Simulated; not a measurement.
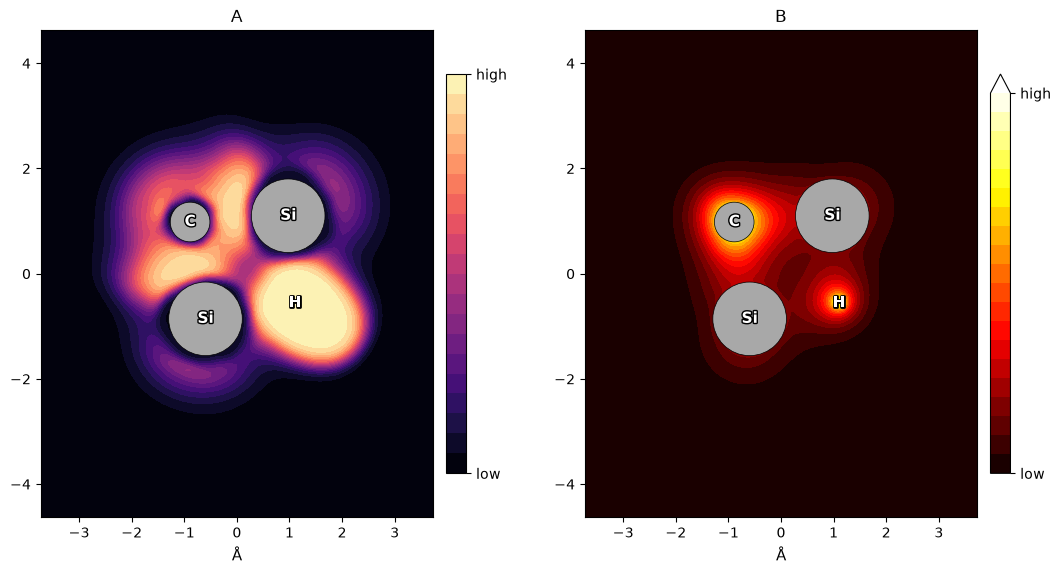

C$_{2}$H$_{9}$Si$_{2}$ (charge +1): 2 fields on the plane of atoms C1, Si3 and H9, with unlabelled colour scales. Grey discs cover the atomic cores.

Geometry: PBE0-D3(BJ)/def2-SVP.

The calculation used isolated molecule in a Gaussian basis; Kohn-Sham density functional theory, functional PBE0.

### Match the panels to the quantities (electron density and electron localisation function).

Panel A: electron localisation function. Panel B: electron density. From the grid: C–Si (1.87 Å): ρ is about 0.95 e/Å³ halfway; the ELF peaks at about 0.95 between the atoms (a shared electron pair).

Time and hardware: the run behind this (13 atoms in its input) took 11 s of wall time on 2 threads of AMD EPYC 7R43 (Zen 3). The host was shared, so the time is rough. The program was a development build.
